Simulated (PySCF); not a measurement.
```xyz
20

C     2.8078    0.6012    0.0739
C     1.9721   -0.6507   -0.1924
Si    0.2724   -0.5783    0.5707
O    -0.6696   -1.9086    0.1748
Si   -2.2302   -1.5946   -0.3629
C    -2.2999    0.2836   -0.0932
C    -0.8412    0.7905   -0.2096
C    -0.6178    2.1072    0.3496
N    -0.4147    3.1425    0.8308
H     2.9493    0.7739    1.1522
H     3.8079    0.5196   -0.3784
H     2.3359    1.5081   -0.3358
H     1.8455   -0.8228   -1.2756
H     2.4787   -1.5509    0.1968
H     0.3336   -0.3996    2.0511
H    -3.2356   -2.3393    0.4453
H    -2.3606   -1.9795   -1.7993
H    -2.6756    0.4700    0.9272
H    -2.9745    0.8155   -0.7824
H    -0.5466    0.8263   -1.2752
```

Geometry: PBE0-D3(BJ)/def2-SVP.

The calculation used CAM-B3LYP/def2-SVPD, SCF density, gas phase in PySCF.

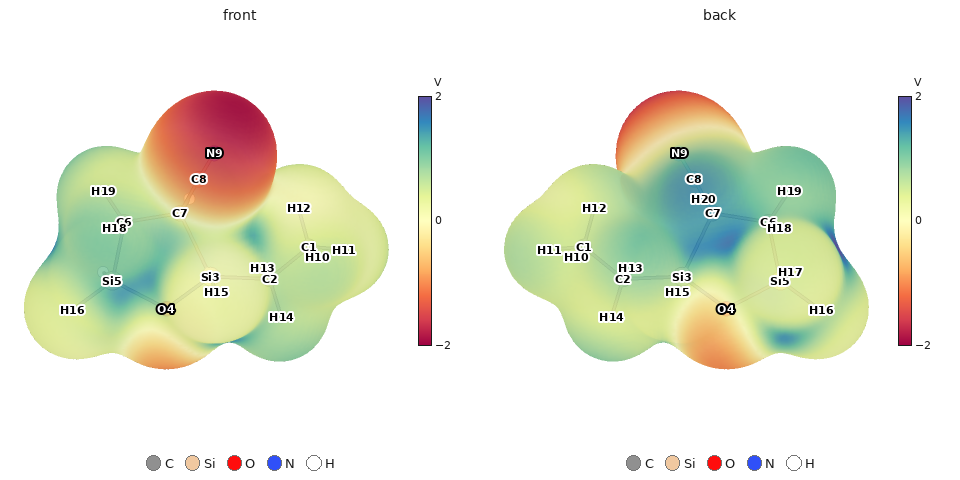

C$_{5}$H$_{11}$NOSi$_{2}$. The electrostatic potential painted on the density surface at 0.002 e/bohr³, seen from the front and from behind; red is negative and blue positive.

Question: Where is the surface potential most negative and most positive?

Answer: The most negative region (about −1.9 V) lies over N9, the most positive (about +1.8 V) over Si5. N9 is a likely acceptor of a hydrogen bond.

Question: How polar is the molecule by this calculation?

Answer: Its dipole moment is 3.42 D.

The TDDFT CAM-B3LYP/def2-SVPD run behind this (20 atoms in its input) needed 18 min of wall time on one thread of Arm Neoverse N1, with a peak memory of 1.4 GiB. The host was shared with other jobs.
